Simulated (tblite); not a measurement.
Geometry relaxation of C$_{5}$H$_{10}$F$_{4}$Si$_{2}$

The run: geometry relaxation of C$_{5}$H$_{10}$F$_{4}$Si$_{2}$. Method and program: GFN2-xTB geometry optimisation, gas phase (tblite 0.8.0).

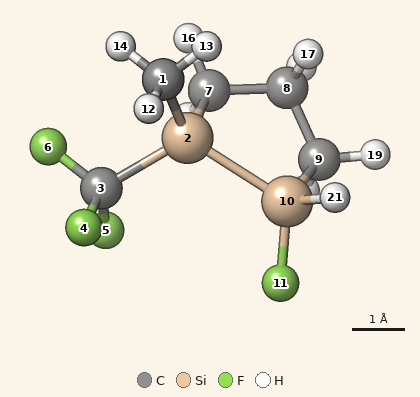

Figure 1. The input geometry (ball-and-stick view, seen at a tilt; atoms are numbered from 1 in the order of the input).

### The input
```
{"job": {"kind": "relax", "xc": "GFN2-xTB", "basis": "xTB"}, "charge": 0, "multiplicity": 1}
C      1.356300     2.044700    -0.417500
Si     0.678200     0.278700    -0.265400
C      2.324900    -0.815600    -0.257200
F      2.983800    -0.706200    -1.437800
F      2.080300    -2.126900    -0.061400
F      3.187300    -0.445700     0.695700
C     -0.211300    -0.080200     1.398000
C     -1.717500    -0.006400     1.154900
C     -2.144100    -0.898600    -0.025400
Si    -1.075000    -0.496800    -1.547900
F     -0.838500    -1.855700    -2.393800
H      1.893900     2.177900    -1.342700
H      0.534500     2.773600    -0.392600
H      2.028900     2.285300     0.397700
H      0.034600    -1.074300     1.766100
H      0.057000     0.613800     2.207800
H     -2.000500     1.027900     0.943000
H     -2.262100    -0.320600     2.051800
H     -3.215700    -0.762600    -0.204300
H     -2.002900    -1.941800     0.252800
H     -1.718900     0.380400    -2.523300
```

The first line tells a small driver script what to run in tblite; the rest is the geometry in Å.

Machine: 2 CPU threads, shared host.

Command:
```bash
OMP_NUM_THREADS=2 python <driver script> task.json out
```

### Log
```
step      E/eV     max force
  0   -1040.64581    0.594
  1   -1040.65985    0.160
  2   -1040.66123    0.096
  3   -1040.66225    0.062
  4   -1040.66253    0.043
  5   -1040.66271    0.025
  6   -1040.66278    0.017
  7   -1040.66283    0.016
  8   -1040.66286    0.013
  9   -1040.66288    0.014
 10   -1040.66290    0.009
```

### Trajectory as extended XYZ (Å, eV, eV/Å), 11 frames, from step=0 to step=10
```
21
Properties=species:S:1:pos:R:3:forces:R:3 step=0 energy=-1040.64581
C     1.3563    2.0447   -0.4175   -0.5250   0.2340   0.1490
Si    0.6782    0.2787   -0.2654    0.2100  -0.1570   0.1650
C     2.3249   -0.8156   -0.2572   -0.4790   0.1510  -0.2980
F     2.9838   -0.7062   -1.4378   -0.0010  -0.1210   0.1710
F     2.0803   -2.1269   -0.0614    0.0840  -0.0030  -0.0730
F     3.1873   -0.4457    0.6957    0.2630   0.0620   0.1840
C    -0.2113   -0.0802    1.3980    0.1210   0.2630   0.2750
C    -1.7175   -0.0064    1.1549   -0.2480  -0.1610  -0.1220
C    -2.1441   -0.8986   -0.0254   -0.2010   0.2210   0.1350
Si   -1.0750   -0.4968   -1.5479    0.0070  -0.0410  -0.2480
F    -0.8385   -1.8557   -2.3938   -0.0200   0.0970   0.0540
H     1.8939    2.1779   -1.3427    0.1270   0.0690  -0.2220
H     0.5345    2.7736   -0.3926    0.3070  -0.2210  -0.0400
H     2.0289    2.2853    0.3977    0.0800  -0.0020   0.0770
H     0.0346   -1.0743    1.7661    0.0540  -0.1390  -0.0110
H     0.0570    0.6138    2.2078   -0.0220  -0.1200  -0.2500
H    -2.0005    1.0279    0.9430   -0.0030  -0.0160   0.0090
H    -2.2621   -0.3206    2.0518    0.0740   0.0660  -0.0420
H    -3.2157   -0.7626   -0.2043    0.1490  -0.0490   0.0220
H    -2.0029   -1.9418    0.2528   -0.0020  -0.0840   0.0210
H    -1.7189    0.3804   -2.5233    0.0240  -0.0510   0.0460
21
Properties=species:S:1:pos:R:3:forces:R:3 step=1 energy=-1040.65985
C     1.3488    2.0480   -0.4154    0.0100  -0.0050  -0.0180
Si    0.6812    0.2764   -0.2630    0.0430  -0.0660   0.1380
C     2.3181   -0.8135   -0.2615   -0.0910   0.0480  -0.0410
F     2.9838   -0.7079   -1.4354   -0.0250  -0.0890   0.1310
F     2.0815   -2.1270   -0.0624    0.0480   0.0720  -0.0780
F     3.1911   -0.4448    0.6984    0.0270   0.0060  -0.0240
C    -0.2095   -0.0765    1.4020   -0.0220  -0.0500   0.0230
C    -1.7210   -0.0087    1.1531   -0.0500   0.0030  -0.0330
C    -2.1470   -0.8954   -0.0235   -0.0030   0.0100   0.0240
Si   -1.0749   -0.4974   -1.5514    0.0130   0.0210  -0.0450
F    -0.8388   -1.8543   -2.3930   -0.0070   0.0090  -0.0020
H     1.8957    2.1789   -1.3458   -0.0210   0.0380   0.0020
H     0.5389    2.7705   -0.3932    0.0220   0.0210  -0.0230
H     2.0300    2.2853    0.3988   -0.0080  -0.0130   0.0020
H     0.0353   -1.0763    1.7659    0.0350  -0.0330  -0.0230
H     0.0567    0.6121    2.2043    0.0220   0.0370  -0.0520
H    -2.0005    1.0276    0.9431   -0.0130  -0.0300   0.0090
H    -2.2611   -0.3196    2.0512    0.0320   0.0390   0.0060
H    -3.2136   -0.7633   -0.2040    0.0020  -0.0220   0.0040
H    -2.0029   -1.9430    0.2531   -0.0190   0.0230  -0.0090
H    -1.7186    0.3797   -2.5227    0.0050  -0.0210   0.0080
21
Properties=species:S:1:pos:R:3:forces:R:3 step=2 energy=-1040.66123
C     1.3485    2.0482   -0.4156    0.0290  -0.0290  -0.0100
Si    0.6821    0.2752   -0.2607    0.0030  -0.0250   0.0930
C     2.3162   -0.8126   -0.2624   -0.0170   0.0290   0.0240
F     2.9834   -0.7095   -1.4332   -0.0090  -0.0620   0.0670
F     2.0824   -2.1258   -0.0637    0.0230   0.0440  -0.0600
F     3.1917   -0.4446    0.6981   -0.0070   0.0070  -0.0370
C    -0.2098   -0.0770    1.4026   -0.0350  -0.0500   0.0060
C    -1.7220   -0.0088    1.1525   -0.0020   0.0000  -0.0020
C    -2.1472   -0.8951   -0.0230    0.0070  -0.0020  -0.0150
Si   -1.0747   -0.4971   -1.5524    0.0220   0.0230   0.0080
F    -0.8390   -1.8541   -2.3930   -0.0050  -0.0030  -0.0100
H     1.8955    2.1795   -1.3460   -0.0210   0.0310   0.0050
H     0.5395    2.7706   -0.3936    0.0030   0.0300  -0.0190
H     2.0300    2.2851    0.3989   -0.0110  -0.0110  -0.0040
H     0.0360   -1.0770    1.7655    0.0270  -0.0320  -0.0130
H     0.0571    0.6126    2.2032    0.0190   0.0370  -0.0360
H    -2.0007    1.0272    0.9433   -0.0170  -0.0100   0.0020
H    -2.2605   -0.3189    2.0512    0.0190   0.0320   0.0140
H    -3.2134   -0.7637   -0.2039   -0.0110  -0.0180   0.0010
H    -2.0032   -1.9427    0.2530   -0.0150   0.0200  -0.0060
H    -1.7185    0.3793   -2.5225   -0.0020  -0.0090  -0.0050
21
Properties=species:S:1:pos:R:3:forces:R:3 step=3 energy=-1040.66225
C     1.3487    2.0476   -0.4158    0.0090  -0.0230  -0.0010
Si    0.6827    0.2739   -0.2569   -0.0260   0.0170   0.0250
C     2.3145   -0.8113   -0.2624    0.0340   0.0050   0.0520
F     2.9829   -0.7120   -1.4302    0.0110  -0.0210  -0.0140
F     2.0835   -2.1241   -0.0660   -0.0110  -0.0060  -0.0250
F     3.1921   -0.4443    0.6972   -0.0130   0.0160  -0.0140
C    -0.2108   -0.0784    1.4032   -0.0180  -0.0300   0.0080
C    -1.7227   -0.0090    1.1521    0.0190  -0.0010   0.0150
C    -2.1473   -0.8947   -0.0231    0.0040  -0.0050  -0.0300
Si   -1.0740   -0.4964   -1.5528    0.0300   0.0110   0.0330
F    -0.8392   -1.8539   -2.3932   -0.0050   0.0020  -0.0070
H     1.8949    2.1807   -1.3461   -0.0150   0.0170   0.0010
H     0.5401    2.7713   -0.3943    0.0060   0.0150  -0.0130
H     2.0297    2.2847    0.3989   -0.0060  -0.0070  -0.0030
H     0.0370   -1.0783    1.7650    0.0140  -0.0270   0.0010
H     0.0577    0.6137    2.2015    0.0090   0.0190  -0.0270
H    -2.0013    1.0267    0.9434   -0.0130   0.0030  -0.0040
H    -2.2597   -0.3177    2.0516    0.0010   0.0190   0.0210
H    -3.2135   -0.7644   -0.2038   -0.0160  -0.0110  -0.0040
H    -2.0038   -1.9422    0.2528   -0.0090   0.0080  -0.0050
H    -1.7185    0.3788   -2.5225   -0.0050  -0.0020  -0.0120
21
Properties=species:S:1:pos:R:3:forces:R:3 step=4 energy=-1040.66253
C     1.3487    2.0472   -0.4158   -0.0020  -0.0080   0.0020
Si    0.6826    0.2737   -0.2553   -0.0200   0.0210   0.0010
C     2.3144   -0.8107   -0.2616    0.0310  -0.0050   0.0290
F     2.9830   -0.7131   -1.4295    0.0110  -0.0050  -0.0260
F     2.0836   -2.1237   -0.0672   -0.0180  -0.0180  -0.0070
F     3.1921   -0.4439    0.6968   -0.0010   0.0190   0.0070
C    -0.2113   -0.0793    1.4037   -0.0030  -0.0180   0.0080
C    -1.7227   -0.0091    1.1521    0.0080  -0.0030   0.0130
C    -2.1473   -0.8947   -0.0236   -0.0020   0.0000  -0.0160
Si   -1.0733   -0.4960   -1.5524    0.0230   0.0050   0.0210
F    -0.8393   -1.8538   -2.3933   -0.0050   0.0090  -0.0020
H     1.8945    2.1814   -1.3462   -0.0110   0.0090   0.0000
H     0.5405    2.7717   -0.3948    0.0080   0.0070  -0.0090
H     2.0296    2.2844    0.3989   -0.0030  -0.0060  -0.0020
H     0.0376   -1.0791    1.7649    0.0070  -0.0220   0.0070
H     0.0580    0.6143    2.2005    0.0050   0.0100  -0.0200
H    -2.0017    1.0265    0.9434   -0.0080   0.0030  -0.0040
H    -2.2594   -0.3170    2.0521   -0.0040   0.0140   0.0190
H    -3.2137   -0.7648   -0.2039   -0.0110  -0.0080  -0.0060
H    -2.0041   -1.9419    0.2526   -0.0050   0.0020  -0.0050
H    -1.7185    0.3786   -2.5227   -0.0010  -0.0040  -0.0070
21
Properties=species:S:1:pos:R:3:forces:R:3 step=5 energy=-1040.66271
C     1.3487    2.0468   -0.4158   -0.0070   0.0070   0.0010
Si    0.6821    0.2739   -0.2542   -0.0030   0.0110  -0.0120
C     2.3148   -0.8105   -0.2608    0.0150  -0.0100  -0.0040
F     2.9832   -0.7140   -1.4294    0.0070   0.0040  -0.0170
F     2.0834   -2.1238   -0.0681   -0.0160  -0.0140   0.0060
F     3.1922   -0.4433    0.6967    0.0090   0.0140   0.0190
C    -0.2116   -0.0802    1.4041    0.0070  -0.0080   0.0030
C    -1.7227   -0.0092    1.1523   -0.0050  -0.0040   0.0070
C    -2.1474   -0.8946   -0.0241   -0.0070   0.0030   0.0030
Si   -1.0724   -0.4956   -1.5520    0.0090   0.0030   0.0020
F    -0.8396   -1.8535   -2.3935   -0.0040   0.0130   0.0020
H     1.8941    2.1821   -1.3463   -0.0060   0.0020  -0.0020
H     0.5410    2.7721   -0.3953    0.0070   0.0030  -0.0050
H     2.0294    2.2841    0.3988    0.0000  -0.0050  -0.0010
H     0.0381   -1.0802    1.7649    0.0010  -0.0140   0.0110
H     0.0584    0.6150    2.1994    0.0030   0.0020  -0.0120
H    -2.0021    1.0265    0.9433   -0.0010  -0.0020  -0.0020
H    -2.2592   -0.3162    2.0528   -0.0060   0.0090   0.0140
H    -3.2141   -0.7653   -0.2040   -0.0050  -0.0050  -0.0070
H    -2.0044   -1.9416    0.2524   -0.0030  -0.0030  -0.0060
H    -1.7186    0.3784   -2.5229    0.0040  -0.0070   0.0000
21
Properties=species:S:1:pos:R:3:forces:R:3 step=6 energy=-1040.66278
C     1.3486    2.0468   -0.4158   -0.0050   0.0110   0.0000
Si    0.6819    0.2742   -0.2539    0.0080   0.0010  -0.0110
C     2.3153   -0.8106   -0.2605    0.0040  -0.0070  -0.0140
F     2.9834   -0.7143   -1.4297    0.0040   0.0040  -0.0050
F     2.0830   -2.1240   -0.0683   -0.0080  -0.0040   0.0100
F     3.1923   -0.4428    0.6970    0.0080   0.0060   0.0140
C    -0.2117   -0.0808    1.4044    0.0070  -0.0050  -0.0010
C    -1.7228   -0.0093    1.1526   -0.0080  -0.0040   0.0040
C    -2.1476   -0.8945   -0.0242   -0.0070   0.0030   0.0100
Si   -1.0719   -0.4954   -1.5517   -0.0010   0.0040  -0.0030
F    -0.8397   -1.8532   -2.3935   -0.0020   0.0110   0.0010
H     1.8937    2.1823   -1.3463   -0.0040  -0.0010  -0.0030
H     0.5413    2.7723   -0.3955    0.0030   0.0050  -0.0020
H     2.0294    2.2839    0.3988    0.0010  -0.0040   0.0000
H     0.0384   -1.0808    1.7651   -0.0010  -0.0070   0.0110
H     0.0585    0.6152    2.1987    0.0020  -0.0020  -0.0070
H    -2.0022    1.0264    0.9432    0.0030  -0.0040  -0.0010
H    -2.2593   -0.3158    2.0533   -0.0060   0.0070   0.0100
H    -3.2144   -0.7655   -0.2042   -0.0020  -0.0030  -0.0080
H    -2.0046   -1.9416    0.2522   -0.0020  -0.0030  -0.0070
H    -1.7185    0.3782   -2.5230    0.0060  -0.0080   0.0020
21
Properties=species:S:1:pos:R:3:forces:R:3 step=7 energy=-1040.66283
C     1.3484    2.0469   -0.4158   -0.0020   0.0090  -0.0010
Si    0.6819    0.2744   -0.2540    0.0130  -0.0060  -0.0060
C     2.3157   -0.8108   -0.2605   -0.0030  -0.0010  -0.0120
F     2.9837   -0.7144   -1.4299    0.0040   0.0010   0.0050
F     2.0826   -2.1243   -0.0683   -0.0010   0.0060   0.0100
F     3.1925   -0.4423    0.6974    0.0020  -0.0030   0.0020
C    -0.2116   -0.0813    1.4044    0.0030  -0.0040  -0.0050
C    -1.7229   -0.0095    1.1528   -0.0050  -0.0030   0.0030
C    -2.1478   -0.8944   -0.0242   -0.0040   0.0010   0.0090
Si   -1.0715   -0.4952   -1.5515   -0.0080   0.0030  -0.0010
F    -0.8398   -1.8527   -2.3935   -0.0010   0.0070   0.0000
H     1.8934    2.1825   -1.3464   -0.0020  -0.0020  -0.0040
H     0.5415    2.7726   -0.3958   -0.0020   0.0070   0.0000
H     2.0294    2.2837    0.3988    0.0020  -0.0020   0.0000
H     0.0385   -1.0814    1.7655   -0.0020  -0.0010   0.0090
H     0.0587    0.6154    2.1982    0.0030  -0.0040  -0.0040
H    -2.0023    1.0263    0.9432    0.0050  -0.0050   0.0010
H    -2.2594   -0.3153    2.0539   -0.0050   0.0050   0.0060
H    -3.2146   -0.7658   -0.2045    0.0000  -0.0010  -0.0070
H    -2.0047   -1.9416    0.2519   -0.0020  -0.0030  -0.0060
H    -1.7184    0.3779   -2.5230    0.0050  -0.0050   0.0010
21
Properties=species:S:1:pos:R:3:forces:R:3 step=8 energy=-1040.66286
C     1.3483    2.0471   -0.4159    0.0000   0.0040  -0.0020
Si    0.6821    0.2745   -0.2542    0.0100  -0.0080  -0.0020
C     2.3160   -0.8109   -0.2607   -0.0040   0.0040  -0.0050
F     2.9839   -0.7144   -1.4301    0.0050  -0.0020   0.0070
F     2.0823   -2.1243   -0.0681    0.0040   0.0100   0.0080
F     3.1926   -0.4421    0.6976   -0.0030  -0.0070  -0.0060
C    -0.2115   -0.0816    1.4044    0.0000  -0.0030  -0.0050
C    -1.7231   -0.0096    1.1530   -0.0010  -0.0020   0.0020
C    -2.1479   -0.8944   -0.0240   -0.0020  -0.0010   0.0050
Si   -1.0715   -0.4950   -1.5514   -0.0090   0.0020   0.0040
F    -0.8399   -1.8524   -2.3935    0.0000   0.0040  -0.0010
H     1.8932    2.1826   -1.3465   -0.0010  -0.0010  -0.0040
H     0.5415    2.7729   -0.3959   -0.0030   0.0080   0.0010
H     2.0294    2.2835    0.3988    0.0020  -0.0010   0.0000
H     0.0385   -1.0817    1.7658   -0.0030   0.0030   0.0060
H     0.0589    0.6154    2.1978    0.0030  -0.0050  -0.0030
H    -2.0022    1.0261    0.9431    0.0050  -0.0040   0.0010
H    -2.2596   -0.3149    2.0543   -0.0030   0.0040   0.0040
H    -3.2147   -0.7659   -0.2048    0.0000   0.0000  -0.0050
H    -2.0049   -1.9417    0.2516   -0.0020  -0.0020  -0.0050
H    -1.7182    0.3776   -2.5230    0.0030  -0.0020  -0.0010
21
Properties=species:S:1:pos:R:3:forces:R:3 step=9 energy=-1040.66288
C     1.3482    2.0474   -0.4159    0.0010  -0.0010  -0.0020
Si    0.6825    0.2744   -0.2544    0.0020  -0.0050   0.0010
C     2.3161   -0.8110   -0.2609   -0.0030   0.0070   0.0030
F     2.9842   -0.7145   -1.4301    0.0060  -0.0040   0.0060
F     2.0822   -2.1242   -0.0677    0.0050   0.0090   0.0050
F     3.1927   -0.4421    0.6978   -0.0050  -0.0080  -0.0100
C    -0.2114   -0.0820    1.4043   -0.0030  -0.0020  -0.0040
C    -1.7233   -0.0098    1.1533    0.0030  -0.0020   0.0020
C    -2.1482   -0.8944   -0.0238    0.0000  -0.0030   0.0000
Si   -1.0716   -0.4948   -1.5512   -0.0070   0.0000   0.0070
F    -0.8400   -1.8519   -2.3935    0.0000   0.0010  -0.0020
H     1.8930    2.1826   -1.3467    0.0000   0.0000  -0.0030
H     0.5416    2.7734   -0.3960   -0.0030   0.0060   0.0020
H     2.0294    2.2834    0.3987    0.0010   0.0010  -0.0020
H     0.0385   -1.0820    1.7663   -0.0030   0.0050   0.0040
H     0.0591    0.6153    2.1974    0.0030  -0.0050  -0.0020
H    -2.0021    1.0259    0.9431    0.0050  -0.0020   0.0010
H    -2.2599   -0.3145    2.0548    0.0000   0.0020   0.0010
H    -3.2149   -0.7661   -0.2052    0.0000   0.0010  -0.0020
H    -2.0050   -1.9418    0.2513   -0.0020  -0.0020  -0.0030
H    -1.7180    0.3773   -2.5231    0.0000   0.0020  -0.0040
21
Properties=species:S:1:pos:R:3:forces:R:3 step=10 energy=-1040.66290
C     1.3481    2.0477   -0.4160    0.0000  -0.0030  -0.0020
Si    0.6828    0.2742   -0.2545   -0.0060   0.0000   0.0030
C     2.3162   -0.8109   -0.2611   -0.0010   0.0060   0.0060
F     2.9846   -0.7146   -1.4299    0.0060  -0.0050   0.0030
F     2.0821   -2.1239   -0.0673    0.0040   0.0050   0.0030
F     3.1927   -0.4422    0.6977   -0.0030  -0.0050  -0.0070
C    -0.2114   -0.0824    1.4041   -0.0030  -0.0010  -0.0010
C    -1.7233   -0.0100    1.1535    0.0040  -0.0010   0.0000
C    -2.1484   -0.8944   -0.0236    0.0000  -0.0040  -0.0030
Si   -1.0718   -0.4946   -1.5509   -0.0030  -0.0010   0.0060
F    -0.8401   -1.8516   -2.3936    0.0000   0.0010  -0.0010
H     1.8928    2.1827   -1.3469    0.0000   0.0010  -0.0010
H     0.5415    2.7738   -0.3960   -0.0010   0.0030   0.0030
H     2.0295    2.2833    0.3987    0.0000   0.0020  -0.0030
H     0.0384   -1.0821    1.7668   -0.0020   0.0040   0.0020
H     0.0593    0.6151    2.1970    0.0030  -0.0040  -0.0010
H    -2.0019    1.0257    0.9432    0.0040   0.0000   0.0010
H    -2.2601   -0.3141    2.0552    0.0010   0.0010  -0.0010
H    -3.2150   -0.7661   -0.2055   -0.0010   0.0020   0.0000
H    -2.0052   -1.9419    0.2509   -0.0020  -0.0030  -0.0010
H    -1.7179    0.3771   -2.5232   -0.0010   0.0040  -0.0040
```

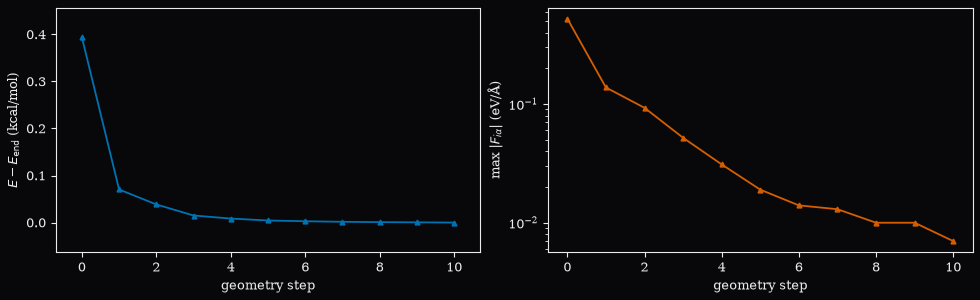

Figure 2. Progress of the relaxation, step by step (steps are counted from 0). Over 10 geometry steps the energy falls by 0.39 kcal/mol. Largest force component: 0.53 eV/Å at the start, 0.007 eV/Å at the end. Si2 moves most after the best rigid fit: 0.013 Å. Largest moves by element: Si 0.013 Å, F 0.012 Å, H 0.011 Å, C 0.011 Å. Distances before and after: Si2–C3 1.977 → 1.961 Å, C1–H13 1.099 → 1.085 Å, C3–F6 1.337 → 1.350 Å, C1–H12 1.078 → 1.087 Å. (Atoms are counted from 1 in the order of the input.)

### Key numbers

```csv
quantity,value
outcome,converged
total energy,−1040.6629 eV
peak memory,0.18 GiB
```

Timing: the GFN2-xTB geometry optimisation behind this (21 atoms in its input) took 0.16 s (wall time) on 2 threads of AMD EPYC 9R14. The machine was shared, so the time is rough.
